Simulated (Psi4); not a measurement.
# UOMP3/6-31+G(d) (fitted SCF, Cartesian functions) run of CH5N+ (SMILES C[NH2+])

What is the energy change on altering one bond length of CH5N+ at UOMP3/6-31+G* (fitted SCF, Cartesian functions)? 

The calculation is run with Psi4 1.11.

3 further runs of the same task are left out: 3 set aside as unsound or not needed.

**1. Starting point**

CH5N+ has 7 atoms, charge +1, and is taken as a doublet. SMILES: `C[NH2+]`. The coordinates come from a GFN2-xTB relaxation.

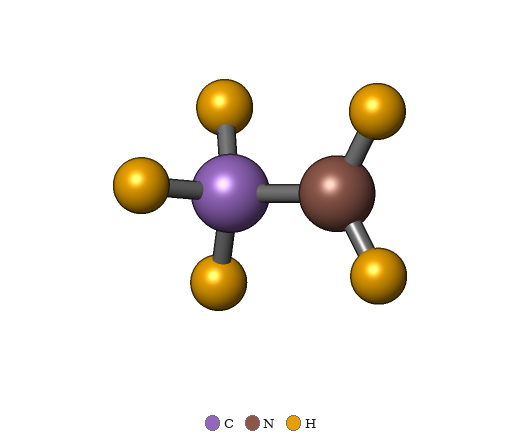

The structure, seen from a chosen angle (carbon purple, nitrogen brown, hydrogen amber).

**2. The charge distribution at UOMP3/6-31+G(d) (fitted SCF, Cartesian functions)**

calc.inp reads:

```
memory 1600 mb

molecule {
  1 2
  C     -0.462560    -0.138660    -0.285360
  N      0.692050     0.225590     0.358220
  H     -1.108030    -0.795050     0.352270
  H     -0.268480    -0.745380    -1.178410
  H     -1.126230     0.722360    -0.460410
  H      1.556910    -0.290290     0.225630
  H      0.716330     1.021440     0.988060
}

set globals {
  basis 6-31+G*
  reference uhf
  scf_type df
  mp_type conv
}

result, w = energy('omp3', return_wfn=True)
oeprop(w, 'QUADRUPOLE', 'MULTIPOLE(3)', 'DIPOLE', 'LOWDIN_CHARGES', 'ESP_AT_NUCLEI', title='OMP3')
print_variables()
```

On the command line:

```bash
$ psi4 -i calc.inp -o calc.out -n 1
```

calc.out:

```text
[...]
  Running in c1 symmetry.
[...]
  Nuclear repulsion =   42.958102744881415
[...]
  Multiplicity = 2
[...]
  Nalpha       = 9
  Nbeta        = 8
[...]
    Number of basis functions: 48
[...]
   @DF-UHF iter   1:   -94.85752206466823   -1.63373e-01   5.37136e-03 DIIS/ADIIS
[...]
   @DF-UHF iter  14:   -94.92545638198899   -2.75691e-12   7.77351e-09 DIIS
[...]
   @S^2 Observed:                7.658305417E-01
[...]
    Orbital Energies [Eh]
    ---------------------
    Alpha Occupied:
       1A    -15.973771     2A    -11.504645     3A     -1.589383
       4A     -1.207061     5A     -1.053236     6A     -0.950715
       7A     -0.938323     8A     -0.802123     9A     -0.736155
    Alpha Virtual:
      10A     -0.115216    11A     -0.061196    12A     -0.060151
      13A     -0.046749    14A     -0.013096    15A      0.006381
      16A      0.024042    17A      0.060048    18A      0.098661
      19A      0.099550    20A      0.149568    21A      0.192714
      22A      0.209738    23A      0.229402    24A      0.631280
      25A      0.643349    26A      0.654124    27A      0.781319
[...]
  @DF-UHF Final Energy:   -94.92545638198899
   => Energetics <=
    Nuclear Repulsion Energy =             42.9581027448814154
    One-Electron Energy =                -207.3514360090121897
    Two-Electron Energy =                  69.4678768821417805
    Total Energy =                        -94.9254563819889938
  UHF NO Occupations:
  HONO-2 :    7  A 1.9971206
  HONO-1 :    8  A 1.9969996
[...]
	SCS-MP2 Total Energy (a.u.)        :   -95.19785714804050
	SOS-MP2 Total Energy (a.u.)        :   -95.19785994534482
[...]
	MP3 Total Energy (a.u.)            :   -95.22709328866578
[...]
	SCS-OMP3 Total Energy (a.u.)       :   -95.20836007471360
	SOS-OMP3 Total Energy (a.u.)       :   -95.20792854954797
[...]
	OMP3 Total Energy (a.u.)           :   -95.22709328866578
[...]
 Multipole Moments:
 ------------------------------------------------------------------------------------
     Multipole            Electronic (a.u.)      Nuclear  (a.u.)        Total (a.u.)
 ------------------------------------------------------------------------------------
 L = 1.  Multiply by 2.5417464519 to convert [e a0] to [Debye]
 Dipole X            :          1.2333773           -0.8070210            0.4263563
 Dipole Y            :          0.4014165           -0.2945297            0.1068868
 Dipole Z            :          0.6314016           -0.2984843            0.3329173
 Magnitude           :                                                    0.5513968
 L = 2.  Multiply by 1.3450342976 to convert [e a0^2] to [Debye ang]
 Quadrupole XX       :        -40.4416632           35.5812108           -4.8604524
 Quadrupole XY       :         -6.7379421            7.0033606            0.2654185
[...]
```

Run time: 20 s. Hardware: 1 thread of AMD EPYC 7B13 (Zen 3), shared host; peak memory 0.22 GiB.

Atomic charges (e):

| atom | Löwdin |
| --- | --- |
| C1 | -0.405 |
| N2 | -0.217 |
| H3 | +0.296 |
| H4 | +0.269 |
| H5 | +0.273 |
| H6 | +0.393 |
| H7 | +0.392 |

**3. The distorted shape at the same level**

input.in reads:

```
memory 1600 MB

molecule geom {
  1 2
  C     -0.598411     0.286029     0.339753
  N      0.556199     0.650279     0.983333
  H     -1.243881    -0.370361     0.977383
  H     -0.268480    -0.745380    -1.178410
  H     -1.262081     1.147049     0.164703
  H      1.421059     0.134399     0.850743
  H      0.580479     1.446129     1.613173
}

set globals {
  basis     6-31+G*
  reference uhf
  scf_type  df
  mp_type   conv
}

e, wfn = energy('omp3', return_wfn=True)
oeprop(wfn, 'QUADRUPOLE', 'MULTIPOLE(3)', 'DIPOLE', 'LOWDIN_CHARGES', 'ESP_AT_NUCLEI')
```

On the command line:

```bash
$ psi4 -n 1 input.in input.out
```

input.out:

```text
[...]
  Running in c1 symmetry.
[...]
  Nuclear repulsion =   41.107371455307920
[...]
  Multiplicity = 2
[...]
  Nalpha       = 9
  Nbeta        = 8
[...]
    Number of basis functions: 48
[...]
   @DF-UHF iter   1:   -94.70552132640051   -3.29270e-01   5.78888e-03 ADIIS/DIIS
[...]
   @DF-UHF iter  18:   -94.80932411522073   -1.10845e-12   3.50450e-09 DIIS
[...]
   @S^2 Observed:                1.213635452E+00
[...]
    Orbital Energies [Eh]
    ---------------------
    Alpha Occupied:
       1A    -15.974516     2A    -11.532103     3A     -1.582345
       4A     -1.168418     5A     -1.041473     6A     -0.943082
       7A     -0.917489     8A     -0.749050     9A     -0.675965
    Alpha Virtual:
      10A     -0.116114    11A     -0.100640    12A     -0.061126
      13A     -0.047281    14A     -0.024564    15A     -0.009645
      16A      0.014514    17A      0.025440    18A      0.068682
      19A      0.105226    20A      0.137641    21A      0.186140
      22A      0.214879    23A      0.229168    24A      0.637023
      25A      0.650368    26A      0.689881    27A      0.782668
[...]
  @DF-UHF Final Energy:   -94.80932411522073
   => Energetics <=
    Nuclear Repulsion Energy =             41.1073714553079199
    One-Electron Energy =                -203.6288322090814518
    Two-Electron Energy =                  67.7121366385528063
    Total Energy =                        -94.8093241152207327
  UHF NO Occupations:
  HONO-2 :    7  A 1.9953139
  HONO-1 :    8  A 1.7480359
[...]
	SCS-MP2 Total Energy (a.u.)        :   -95.07043188183911
	SOS-MP2 Total Energy (a.u.)        :   -95.06972061238034
[...]
	MP3 Total Energy (a.u.)            :   -95.11512985524948
[...]
	SCS-OMP3 Total Energy (a.u.)       :   -95.09631709704671
	SOS-OMP3 Total Energy (a.u.)       :   -95.09647081642119
[...]
	OMP3 Total Energy (a.u.)           :   -95.11512985524948
[...]
 Multipole Moments:
 ------------------------------------------------------------------------------------
     Multipole            Electronic (a.u.)      Nuclear  (a.u.)        Total (a.u.)
 ------------------------------------------------------------------------------------
 L = 1.  Multiply by 2.5417464519 to convert [e a0] to [Debye]
 Dipole X            :          1.0747086           -0.7003259            0.3743826
 Dipole Y            :          0.6422075           -0.6280732            0.0141342
 Dipole Z            :          0.9829307           -0.7894374            0.1934933
 Magnitude           :                                                    0.4216655
 L = 2.  Multiply by 1.3450342976 to convert [e a0^2] to [Debye ang]
 Quadrupole XX       :        -40.5347681           35.2748683           -5.2598998
 Quadrupole XY       :         -6.8102339            7.0027654            0.1925315
[...]
```

Wall time 44 s (1 thread of AMD EPYC 7B13 (Zen 3), shared host); peak memory 0.24 GiB.

Atomic charges (e):

| atom | Löwdin |
| --- | --- |
| C1 | -0.357 |
| N2 | -0.278 |
| H3 | +0.297 |
| H4 | +0.285 |
| H5 | +0.268 |
| H6 | +0.393 |
| H7 | +0.391 |

**4. Results**

At UOMP3/6-31+G* (fitted SCF, Cartesian functions):

| quantity | value |
| --- | --- |
| first shape: total energy | -95.22709 Eh |
| first shape: HOMO energy (Hartree–Fock orbitals) (highest over α and β) | -20.03 eV |
| first shape: LUMO energy (Hartree–Fock orbitals) (lowest over α and β) | -5.80 eV |
| first shape: correlation energy | -301.6 mEh |
| first shape: ⟨S²⟩ of the reference determinant | 0.766 |
| distorted shape: total energy | -95.11513 Eh |
| distorted shape: HOMO energy (Hartree–Fock orbitals) (highest over α and β) | -18.39 eV |
| distorted shape: LUMO energy (Hartree–Fock orbitals) (lowest over α and β) | -5.84 eV |
| distorted shape: correlation energy | -305.8 mEh |
| distorted shape: ⟨S²⟩ of the reference determinant | 1.214 |
| energy change with the C1–H4 bond stretched from 1.097 to 1.865 Å | 3.047 eV |

In words: With the C1–H4 bond stretched from 1.097 to 1.865 Å the energy rises by 3.05 eV (70 kcal/mol). The first shape isn't relaxed at this level, so the change isn't measured from a minimum. ⟨S²⟩ (distorted shape) is 1.21 where a pure doublet has 0.75: the reference is spin-contaminated.
